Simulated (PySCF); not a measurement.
# Run report: C6H7FN2, NMR shielding calculation

The run: NMR shielding calculation of C6H7FN2. Method and program: GIAO PBE0/pcSseg-1 NMR shielding, non-relativistic, gas phase (PySCF 2.14.0).

The geometry comes from this level: GFN2-xTB. Figures and captions count atoms from 1; the log counts them from 0 in places.

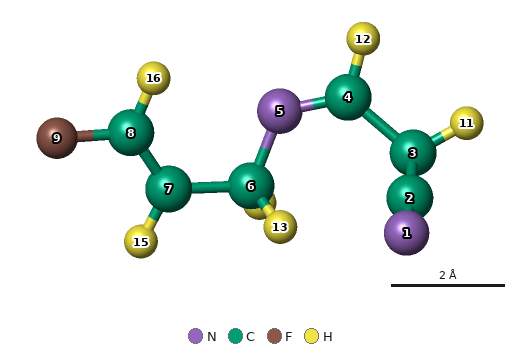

Fig. 1: The structure (ball-and-stick view, seen at a tilt; atoms are numbered from 1 in the order of the input). Bond lengths as drawn: C–C 1.32 to 1.52 Å, C–F 1.34 Å, C–H 1.08 to 1.10 Å and C–N 1.14 to 1.43 Å.

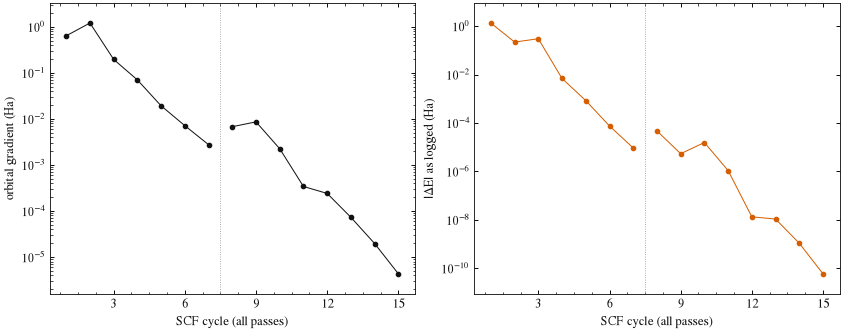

Fig. 2: Convergence of the self-consistent field: orbital gradient and size of the energy change against the SCF cycle. The dotted line marks the change from a coarse to the final integration grid. The first 7 cycles use a coarse grid, the final grid takes over at cycle 8, and the field converges after 15 cycles in all.

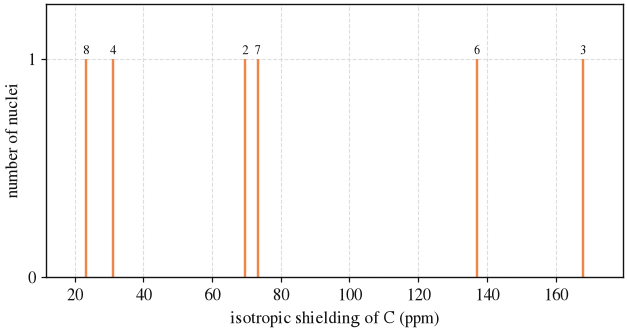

Fig. 3: Isotropic shieldings of the carbon nuclei in this fixed geometry, labelled by atom number; shielding grows to the right, so chemical shift grows to the left. The least shielded is C8 (23.3 ppm), the most shielded C3 (168.1 ppm).

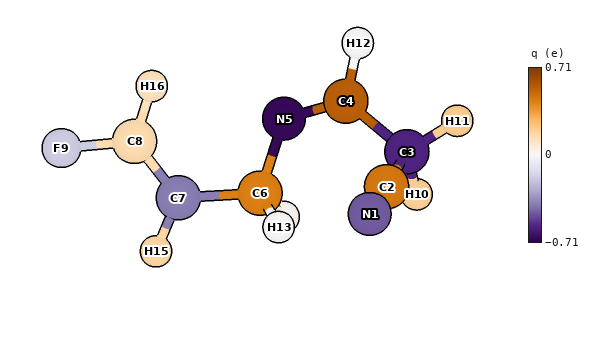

Fig. 4: ESP-fitted charges, as the colour of each atom (ball-and-stick view, seen at a tilt; atoms are numbered from 1 in the order of the input). By element: N −0.67 to −0.47, C −0.58 to +0.54, F −0.18 and H 0.00 to +0.21 e.

These pictures come from the run below.

## Input
```
{"job": {"kind": "nmr", "xc": "PBE0", "basis": "pcSseg-1"}, "charge": 0, "multiplicity": 1}
N     -1.781062     1.984596    -1.632299
C     -2.018719     1.199123    -0.836422
C     -2.302413     0.216285     0.178409
C     -1.203115     0.217391     1.232285
N     -0.019143    -0.160209     1.103674
C      0.507877    -0.673453    -0.127726
C      2.004347    -0.615858    -0.142896
C      2.718906    -0.006885     0.781506
F      4.060712     0.030667     0.722787
H     -2.357005    -0.767670    -0.299799
H     -3.265808     0.450377     0.634738
H     -1.487999     0.588115     2.209984
H      0.123539    -0.132724    -1.006388
H      0.197518    -1.722944    -0.231250
H      2.489280    -1.097060    -0.979305
H      2.325487     0.499193     1.648774
```

The first line tells a small driver script what to run in PySCF; the rest is the geometry in Å.

Run as:
```bash
OMP_NUM_THREADS=1 python <driver script> task.json out
```

## Output
```
coarse grid: 14072 points
cycle   1  E = -441.4224973744  dE =  1.338e+00  |g| = 6.352e-01  |ddm| = 3.677e+00
cycle   2  E = -441.2041386482  dE =  2.184e-01  |g| = 1.203e+00  |ddm| = 1.457e+00
cycle   3  E = -441.5040062402  dE = -2.999e-01  |g| = 1.951e-01  |ddm| = 9.742e-01
cycle   4  E = -441.5108531909  dE = -6.847e-03  |g| = 7.001e-02  |ddm| = 1.582e-01
cycle   5  E = -441.5116916655  dE = -8.385e-04  |g| = 1.917e-02  |ddm| = 5.379e-02
cycle   6  E = -441.5117663257  dE = -7.466e-05  |g| = 7.109e-03  |ddm| = 1.862e-02
cycle   7  E = -441.5117756011  dE = -9.275e-06  |g| = 2.751e-03  |ddm| = 6.871e-03
final grid: 138440 points
cycle   8  E = -441.5688307344  dE = -4.691e-05  |g| = 6.757e-03  |ddm| = 3.170e-02
cycle   9  E = -441.5688253720  dE =  5.362e-06  |g| = 8.596e-03  |ddm| = 1.197e-02
cycle  10  E = -441.5688409010  dE = -1.553e-05  |g| = 2.242e-03  |ddm| = 6.648e-03
cycle  11  E = -441.5688419778  dE = -1.077e-06  |g| = 3.403e-04  |ddm| = 1.771e-03
cycle  12  E = -441.5688419910  dE = -1.326e-08  |g| = 2.404e-04  |ddm| = 3.839e-04
cycle  13  E = -441.5688420017  dE = -1.070e-08  |g| = 7.276e-05  |ddm| = 1.943e-04
cycle  14  E = -441.5688420028  dE = -1.074e-09  |g| = 1.963e-05  |ddm| = 6.095e-05
cycle  15  E = -441.5688420029  dE = -5.866e-11  |g| = 4.325e-06  |ddm| = 1.549e-05
converged SCF energy = -441.5688420029

GIAO shielding tensors (ppm)
atom      isotropic    diamagn.    paramagn.     s11        s22        s33       span
  0 N      -37.338     339.720    -377.058   -212.201   -195.202    295.389    507.590
  1 C       69.531     262.233    -192.703    -44.843    -38.913    292.348    337.191
  2 C      168.053     255.332     -87.279    152.963    171.576    179.619     26.656
  3 C       31.156     252.077    -220.920    -71.864     43.161    122.172    194.036
  4 N     -131.422     331.225    -462.647   -499.020   -154.106    258.860    757.880
  5 C      137.014     251.923    -114.909    124.567    133.111    153.364     28.797
  6 C       73.428     257.290    -183.862    -25.697     95.059    150.923    176.620
  7 C       23.324     253.531    -230.207    -72.110     64.085     77.998    150.109
  8 F      300.152     468.187    -168.035    191.389    287.044    422.023    230.634
  9 H       28.747      30.472      -1.725     25.950     27.063     33.228      7.278
 10 H       28.674      26.961       1.712     24.835     27.011     34.176      9.342
 11 H       23.905      30.840      -6.935     20.337     24.743     26.635      6.298
 12 H       26.826      35.207      -8.381     21.699     27.142     31.636      9.937
 13 H       27.647      31.814      -4.167     22.943     27.875     32.123      9.180
 14 H       26.007      30.023      -4.016     24.160     25.389     28.472      4.312
 15 H       24.278      31.280      -7.003     20.684     23.757     28.392      7.708
```

## Summary

- outcome: converged
- total energy: −441.568842 hartree
- HOMO: −7.28 eV
- LUMO: −1.07 eV
- dipole moment: 4.61 D
- isotropic shielding, N: −131.4 to −37.3 ppm
- isotropic shielding, C: 23.3 to 168.1 ppm
- isotropic shielding, F: 300.2 ppm
- isotropic shielding, H: 23.9 to 28.7 ppm
- hardware: 1 CPU thread, shared host
- wall time: 22 s
- peak memory: 0.92 GiB

Hardware: one thread of Arm Neoverse V2. The machine was shared with other jobs.
